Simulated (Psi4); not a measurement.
SiH$_{3}$O: single-point calculation

SiH$_{3}$O, multiplicity 2, SMILES O[SiH2], computed with MP2/def2-QZVP, UHF (Psi4 1.11).

The geometry comes from this level: GFN2-xTB.

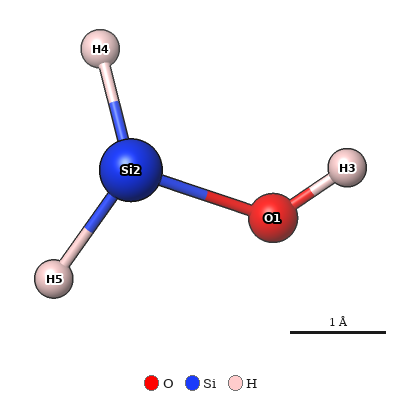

Fig. 1: The structure (ball-and-stick view, seen on its broad side; atoms are numbered from 1 in the order of the input). Bond lengths as drawn: H–O 0.95 Å, H–Si 1.45 to 1.46 Å and O–Si 1.64 Å.

Input (h3osi.json)
```
{
 "schema_name": "qcschema_input",
 "schema_version": 1,
 "molecule": {
  "schema_name": "qcschema_molecule",
  "schema_version": 2,
  "symbols": ["O", "Si", "H", "H", "H"],
  "geometry": [1.05316327, -0.8196876, 1.50887072, 0.00364717, 0.64619185, -1.00900037, 1.37135535, -2.59017201, 1.53974885, -2.35236887, -0.47919675, -1.89116232, -0.07579691, 3.24284562, -0.14845688],
  "molecular_charge": 0,
  "molecular_multiplicity": 2,
  "fix_symmetry": "c1",
  "fix_com": true,
  "fix_orientation": true
 },
 "driver": "energy",
 "model": {
  "method": "mp2",
  "basis": "def2-QZVP"
 },
 "keywords": {
  "reference": "uhf",
  "scf_type": "df",
  "mp2_type": "df"
 }
}
```

Run on 1 thread of AMD EPYC (Zen 3), 64 GiB of memory available, shared host.

Launch command:
```bash
psi4 --qcschema h3osi.json -n 1 --memory 1600MB
```

What the program printed
```
Psi4 1.11 release

   => Loading Basis Set <=

    Name: DEF2-QZVP
    Role: ORBITAL
    Keyword: BASIS

         ---------------------------------------------------------
                                   SCF
                              UHF Reference
                        1 Threads,   1525 MiB Core
         ---------------------------------------------------------

  ==> Geometry <==

    Molecular point group: c1
    Full point group: C1

    Geometry (in Bohr), charge = 0, multiplicity = 2:

       Center              X                  Y                   Z               Mass
    ------------   -----------------  -----------------  -----------------  -----------------
         O            1.053163270000    -0.819687600000     1.508870720000    15.994914619570
         SI           0.003647170000     0.646191850000    -1.009000370000    27.976926534650
         H            1.371355350000    -2.590172010000     1.539748850000     1.007825032230
         H           -2.352368870000    -0.479196750000    -1.891162320000     1.007825032230
         H           -0.075796910000     3.242845620000    -0.148456880000     1.007825032230

  Running in c1 symmetry.

  Rotational constants: A =      2.73534  B =      0.49856  C =      0.46467 [cm^-1]
  Rotational constants: A =  82003.31471  B =  14946.54716  C =  13930.51940 [MHz]
  Nuclear repulsion =   58.013667487379898

  Charge       = 0
  Multiplicity = 2
  Electrons    = 25
  Nalpha       = 13
  Nbeta        = 12

  ==> Algorithm <==

  SCF Algorithm Type is DF.
  DIIS enabled.
  MOM disabled.
  Fractional occupation disabled.
  Guess Type is SAD.
  Energy threshold   = 1.00e-08
  Density threshold  = 1.00e-08
  Integral threshold = 1.00e-12

  ==> Primary Basis <==

  Basis Set: DEF2-QZVP
    Blend: DEF2-QZVP
    Number of shells: 69
    Number of basis functions: 217
    Number of Cartesian functions: 263
    Spherical Harmonics?: true
    Max angular momentum: 4

   => Loading Basis Set <=

    Name: (DEF2-QZVP AUX)
    Role: JKFIT
    Keyword: DF_BASIS_SCF

  ==> Integral Setup <==

  DFHelper Memory: AOs need 0.100 GiB; user supplied 1.118 GiB.
  SCF_SUBTYPE=INCORE selected. In-core MEM_DF algorithm will be used.
  Using in-core AOs.

  ==> MemDFJK: Density-Fitted J/K Matrices <==

    J tasked:                   Yes
    K tasked:                   Yes
    wK tasked:                   No
    Memory [MiB]:              1144
    Algorithm:                 Core
    Schwarz Cutoff:           1E-12
    Mask sparsity (%):       1.0576
    Fitting Condition:        1E-10

   => Auxiliary Basis Set <=

  Basis Set: (DEF2-QZVP AUX)
    Blend: DEF2-UNIVERSAL-JKFIT
    Number of shells: 81
    Number of basis functions: 259
    Number of Cartesian functions: 308
    Spherical Harmonics?: true
    Max angular momentum: 4

  Minimum eigenvalue in the overlap matrix is 1.8342221387E-04.
  Reciprocal condition number of the overlap matrix is 2.6240452337E-05.
    Using symmetric orthogonalization.

  ==> Pre-Iterations <==

  SCF Guess: Superposition of Atomic Densities via on-the-fly atomic UHF (no occupation information).

   -------------------------
    Irrep   Nso     Nmo
   -------------------------
     A        217     217
   -------------------------
    Total     217     217
   -------------------------

  ==> Iterations <==

                           Total Energy        Delta E     RMS |[F,P]|

   @DF-UHF iter SAD:  -364.85435433561986   -3.64854e+02   0.00000e+00
   @DF-UHF iter   1:  -365.49876795797002   -6.44414e-01   2.24860e-03 ADIIS/DIIS
   @DF-UHF iter   2:  -365.56049099536619   -6.17230e-02   1.50937e-03 ADIIS/DIIS
   @DF-UHF iter   3:  -365.59620100325856   -3.57100e-02   1.90367e-04 ADIIS/DIIS
   @DF-UHF iter   4:  -365.59814136238583   -1.94036e-03   6.23306e-05 DIIS
   @DF-UHF iter   5:  -365.59847686774060   -3.35505e-04   2.09436e-05 DIIS
   @DF-UHF iter   6:  -365.59853092964983   -5.40619e-05   6.53122e-06 DIIS
   @DF-UHF iter   7:  -365.59853593563781   -5.00599e-06   2.55933e-06 DIIS
   @DF-UHF iter   8:  -365.59853664372230   -7.08084e-07   9.23115e-07 DIIS
   @DF-UHF iter   9:  -365.59853672963214   -8.59098e-08   2.89327e-07 DIIS
   @DF-UHF iter  10:  -365.59853673731260   -7.68046e-09   1.03809e-07 DIIS
   @DF-UHF iter  11:  -365.59853673835750   -1.04490e-09   3.73718e-08 DIIS
   @DF-UHF iter  12:  -365.59853673849744   -1.39948e-10   1.25228e-08 DIIS
   @DF-UHF iter  13:  -365.59853673851296   -1.55183e-11   4.36490e-09 DIIS
  Energy and wave function converged.

  ==> Post-Iterations <==

   @Spin Contamination Metric:   4.320767217E-03
   @S^2 Expected:                7.500000000E-01
   @S^2 Observed:                7.543207672E-01
   @S   Expected:                5.000000000E-01
   @S   Observed:                5.000000000E-01

    Orbital Energies [Eh]
    ---------------------

    Alpha Occupied:

       1A    -68.794987     2A    -20.561828     3A     -6.140904
       4A     -4.253606     5A     -4.244657     6A     -4.244110
       7A     -1.352093     8A     -0.772180     9A     -0.643053
      10A     -0.567502    11A     -0.554267    12A     -0.484823
      13A     -0.322157

    Alpha Virtual:

      14A      0.082793    15A      0.120896    16A      0.134385
      17A      0.144172    18A      0.169850    19A      0.194341
      20A      0.214462    21A      0.275334    22A      0.286195
      23A      0.296994    24A      0.320736    25A      0.345312
      26A      0.383873    27A      0.413106    28A      0.449194
      29A      0.454531    30A      0.473705    31A      0.505722
      32A      0.584183    33A      0.662742    34A      0.696759
      35A      0.722069    36A      0.729675    37A      0.736925
      38A      0.766645    39A      0.769318    40A      0.794492
      41A      0.809909    42A      0.823892    43A      0.851094
      44A      0.877833    45A      0.894670    46A      0.931840
      47A      0.953727    48A      1.012067    49A      1.040136
      50A      1.053675    51A      1.079596    52A      1.101186
      53A      1.118632    54A      1.175931    55A      1.251960
      56A      1.275016    57A      1.333347    58A      1.367048
      59A      1.449308    60A      1.462677    61A      1.489846
      62A      1.554414    63A      1.566598    64A      1.581031
      65A      1.659225    66A      1.822715    67A      1.838760
      68A      1.916157    69A      1.935584    70A      1.976694
      71A      2.003035    72A      2.027369    73A      2.063812
      74A      2.099334    75A      2.146410    76A      2.183305
      77A      2.206911    78A      2.217625    79A      2.264285
      80A      2.302572    81A      2.316787    82A      2.331417
      83A      2.365928    84A      2.393229    85A      2.419319
      86A      2.471508    87A      2.516754    88A      2.527000
      89A      2.550615    90A      2.567343    91A      2.596772
      92A      2.636735    93A      2.658748    94A      2.725980
      95A      2.778756    96A      2.844159    97A      2.854844
      98A      2.867982    99A      2.899595   100A      2.969361
     101A      3.023121   102A      3.057121   103A      3.090962
     104A      3.121816   105A      3.163734   106A      3.181384
     107A      3.279036   108A      3.371968   109A      3.423886
     110A      3.462604   111A      3.533030   112A      3.554837
     113A      3.599835   114A      3.669904   115A      3.749963
     116A      3.760799   117A      3.902083   118A      3.989320
     119A      4.140315   120A      4.204905   121A      4.275011
     122A      4.381714   123A      4.437111   124A      4.505781
     125A      4.692488   126A      4.744227   127A      4.792055
     128A      4.899665   129A      5.008414   130A      5.215026
     131A      5.409528   132A      5.721138   133A      5.841306
     134A      5.869312   135A      5.898514   136A      5.956366
     137A      6.047426   138A      6.093807   139A      6.163863
     140A      6.173930   141A      6.211885   142A      6.233965
     143A      6.260700   144A      6.341134   145A      6.448388
     146A      6.509947   147A      6.610881   148A      6.671241
     149A      6.714299   150A      6.748170   151A      6.799489
     152A      6.962996   153A      7.017762   154A      7.055324
     155A      7.098228   156A      7.185888   157A      7.288814
     158A      7.342038   159A      7.432627   160A      7.568225
     161A      7.644741   162A      7.740342   163A      7.863035
     164A      8.132399   165A      8.175144   166A      8.240341
     167A      8.285377   168A      8.307364   169A      8.320994
     170A      8.378040   171A      8.427358   172A      8.463019
     173A      8.493986   174A      8.541285   175A      8.563241
     176A      8.930643   177A      8.993135   178A      9.004900
     179A      9.040579   180A      9.114724   181A      9.125071
     182A      9.205160   183A      9.259942   184A      9.346030
     185A      9.456728   186A      9.484054   187A      9.665630
     188A      9.736352   189A      9.778587   190A      9.908378
     191A     10.718624   192A     10.758169   193A     10.953452
     194A     11.340144   195A     11.485673   196A     11.760417
     197A     11.768388   198A     11.852305   199A     12.134792
     200A     12.220021   201A     12.356522   202A     12.456858
     203A     12.685400   204A     12.961745   205A     13.028662
     206A     13.107051   207A     13.374756   208A     13.450494
     209A     14.516435   210A     14.605233   211A     14.777196
     212A     17.297638   213A     17.432257   214A     49.456035
     215A     59.437207   216A    256.583610   217A    319.927737

    Beta Occupied:

       1A    -68.789103     2A    -20.557949     3A     -6.132616
       4A     -4.241239     5A     -4.240689     6A     -4.232211
       7A     -1.341399     8A     -0.755887     9A     -0.616766
      10A     -0.550822    11A     -0.527090    12A     -0.472232

    Beta Virtual:

      13A      0.056012    14A      0.091268    15A      0.128706
      16A      0.143509    17A      0.156588    18A      0.195798
      19A      0.211661    20A      0.239054    21A      0.290112
      22A      0.299651    23A      0.326268    24A      0.334303
      25A      0.366577    26A      0.391513    27A      0.426377
      28A      0.456457    29A      0.458541    30A      0.481326
      31A      0.508246    32A      0.594678    33A      0.669338
      34A      0.706459    35A      0.734622    36A      0.740342
      37A      0.757904    38A      0.778629    39A      0.792077
      40A      0.824809    41A      0.832546    42A      0.835347
      43A      0.867015    44A      0.888712    45A      0.913150
      46A      0.947312    47A      0.966109    48A      1.019465
      49A      1.044385    50A      1.064276    51A      1.085327
      52A      1.105766    53A      1.126829    54A      1.181347
      55A      1.258335    56A      1.277416    57A      1.341198
      58A      1.378919    59A      1.454477    60A      1.475349
      61A      1.494129    62A      1.558855    63A      1.571099
      64A      1.586751    65A      1.668574    66A      1.826952
      67A      1.846734    68A      1.926570    69A      1.945396
      70A      1.987022    71A      2.013601    72A      2.036603
      73A      2.075745    74A      2.104222    75A      2.150231
      76A      2.191277    77A      2.216528    78A      2.224332
      79A      2.269689    80A      2.314942    81A      2.322680
      82A      2.342365    83A      2.378058    84A      2.409419
      85A      2.424192    86A      2.476883    87A      2.523085
      88A      2.535789    89A      2.559814    90A      2.573634
      91A      2.602527    92A      2.642438    93A      2.664661
      94A      2.730500    95A      2.784057    96A      2.848650
      97A      2.859223    98A      2.871783    99A      2.905419
     100A      2.974914   101A      3.027620   102A      3.060444
     103A      3.093708   104A      3.124845   105A      3.168274
     106A      3.187425   107A      3.281825   108A      3.375033
     109A      3.427597   110A      3.464369   111A      3.537005
     112A      3.559263   113A      3.602234   114A      3.672618
     115A      3.752520   116A      3.773560   117A      3.905465
     118A      3.992432   119A      4.144790   120A      4.208456
     121A      4.277520   122A      4.388958   123A      4.441246
     124A      4.510086   125A      4.696994   126A      4.747064
     127A      4.795474   128A      4.903030   129A      5.011786
     130A      5.217476   131A      5.414514   132A      5.727707
     133A      5.844157   134A      5.872649   135A      5.900596
     136A      5.957589   137A      6.049360   138A      6.095909
     139A      6.164442   140A      6.174466   141A      6.212583
     142A      6.235002   143A      6.261949   144A      6.342236
     145A      6.449658   146A      6.510789   147A      6.611746
     148A      6.672318   149A      6.715333   150A      6.749036
     151A      6.801373   152A      6.964577   153A      7.018804
     154A      7.056165   155A      7.099249   156A      7.187807
     157A      7.290452   158A      7.344093   159A      7.434166
     160A      7.568543   161A      7.644934   162A      7.740627
     163A      7.864029   164A      8.132785   165A      8.175345
     166A      8.242596   167A      8.287733   168A      8.309086
     169A      8.321510   170A      8.379584   171A      8.428293
     172A      8.464973   173A      8.495713   174A      8.542774
     175A      8.564267   176A      8.932076   177A      8.994536
     178A      9.006642   179A      9.042393   180A      9.115835
     181A      9.126099   182A      9.206645   183A      9.261607
     184A      9.347102   185A      9.458364   186A      9.485731
     187A      9.667295   188A      9.737732   189A      9.780051
     190A      9.910194   191A     10.719533   192A     10.759119
     193A     10.954710   194A     11.341621   195A     11.486803
     196A     11.764012   197A     11.771514   198A     11.853897
     199A     12.140574   200A     12.226895   201A     12.363686
     202A     12.459635   203A     12.687217   204A     12.966470
     205A     13.032463   206A     13.109723   207A     13.377302
     208A     13.452989   209A     14.518631   210A     14.606722
     211A     14.780400   212A     17.299046   213A     17.436457
     214A     49.457118   215A     59.441124   216A    256.583873
     217A    319.930004

    Final Occupation by Irrep:
              A
    DOCC [    12 ]
    SOCC [     1 ]
    NA   [    13 ]
    NB   [    12 ]

  @DF-UHF Final Energy:  -365.59853673851296

   => Energetics <=

    Nuclear Repulsion Energy =             58.0136674873798981
    One-Electron Energy =                -621.8302389982343357
    Two-Electron Energy =                 198.2180347723415252
    Total Energy =                       -365.5985367385129621

  UHF NO Occupations:
  HONO-2 :   11  A 1.9997042
  HONO-1 :   12  A 1.9983792
  HONO-0 :   13  A 1.0000000
  LUNO+0 :   14  A 0.0016208
  LUNO+1 :   15  A 0.0002958
  LUNO+2 :   16  A 0.0001916
  LUNO+3 :   17  A 0.0000283

Computation Completed

Properties will be evaluated at   0.000000,   0.000000,   0.000000 [a0]

Properties computed using the SCF density matrix

 Multipole Moments:

 ------------------------------------------------------------------------------------
     Multipole            Electronic (a.u.)      Nuclear  (a.u.)        Total (a.u.)
 ------------------------------------------------------------------------------------

 L = 1.  Multiply by 2.5417464519 to convert [e a0] to [Debye]
 Dipole X            :         -7.4833361            7.4195561           -0.0637800
 Dipole Y            :         -3.1325385            2.6626620           -0.4698766
 Dipole Z            :          2.3471677           -2.5549098           -0.2077420
 Magnitude           :                                                    0.5176955

 ------------------------------------------------------------------------------------

	total time  =          7 seconds =       0.12 minutes

  //>>>>>>>>>>>>>>>>>>>>>>>>>>>>>>>>>>>//
  //               DFMP2               //
  //<<<<<<<<<<<<<<<<<<<<<<<<<<<<<<<<<<<//

   => Loading Basis Set <=

    Name: (DEF2-QZVP AUX)
    Role: RIFIT
    Keyword: DF_BASIS_MP2

	 --------------------------------------------------------
	                          DF-MP2
	      2nd-Order Density-Fitted Moller-Plesset Theory
	              UMP2 Wavefunction,   1 Threads

	 --------------------------------------------------------

	 --------------------------------------------------------
	                 NBF =   217, NAUX =   476
	 --------------------------------------------------------
	   CLASS    FOCC     OCC    AOCC    AVIR     VIR    FVIR
	   ALPHA       0      13      13     204     204       0
	    BETA       0      12      12     205     205       0
	 --------------------------------------------------------

	-----------------------------------------------------------
	 ==================> DF-MP2 Energies <====================
	-----------------------------------------------------------
	 Reference Energy          =    -365.5985367385129621 [Eh]
	 Singles Energy            =      -0.0000000000000000 [Eh]
	 Same-Spin Energy          =      -0.1434137999828645 [Eh]
	 Opposite-Spin Energy      =      -0.4579804322866349 [Eh]
	 Correlation Energy        =      -0.6013942322694994 [Eh]
	 Total Energy              =    -366.1999309707824750 [Eh]
	-----------------------------------------------------------
	 ================> DF-SCS-MP2 Energies <==================
	-----------------------------------------------------------
	 SCS Same-Spin Scale       =       0.3333333333333333 [-]
	 SCS Opposite-Spin Scale   =       1.2000000000000000 [-]
	 SCS Same-Spin Energy      =      -0.0478045999942882 [Eh]
	 SCS Opposite-Spin Energy  =      -0.5495765187439619 [Eh]
	 SCS Correlation Energy    =      -0.5973811187382501 [Eh]
	 SCS Total Energy          =    -366.1959178572512315 [Eh]
	-----------------------------------------------------------

	total time  =          2 seconds =       0.03 minutes

    Psi4 run time: 0:00:08.90
```

File result.json
```
{
 "driver": "energy",
 "model": {
  "method": "mp2",
  "basis": "def2-QZVP"
 },
 "success": true,
 "return_result": -366.1999309707825,
 "properties": {
  "calcinfo_nbasis": 217,
  "calcinfo_nmo": 217,
  "calcinfo_nalpha": 13,
  "calcinfo_nbeta": 12,
  "calcinfo_natom": 5,
  "nuclear_repulsion_energy": 58.0136674873799,
  "return_energy": -366.1999309707825,
  "scf_one_electron_energy": -621.8302389982343,
  "scf_two_electron_energy": 198.21803477234153,
  "scf_dipole_moment": [-0.06378000395604744, -0.46987657807105254, -0.2077420296517909],
  "scf_total_energy": -365.59853673851296,
  "scf_iterations": 13,
  "mp2_same_spin_correlation_energy": -0.14341379998286446,
  "mp2_opposite_spin_correlation_energy": -0.45798043228663493,
  "mp2_singles_energy": -5.468174513405706e-25,
  "mp2_doubles_energy": -0.6013942322694994,
  "mp2_correlation_energy": -0.6013942322694994,
  "mp2_total_energy": -366.1999309707825
 }
}
```

Results in brief

- outcome: converged
- total energy: −366.199931 hartree
- SCF energy: −365.598537 hartree
- MP2 energy: −366.199931 hartree
- correlation energy: −0.601394 hartree
- basis functions: 217
- ⟨S²⟩: 0.754
- wall time: 11 s
- peak memory: 0.42 GiB
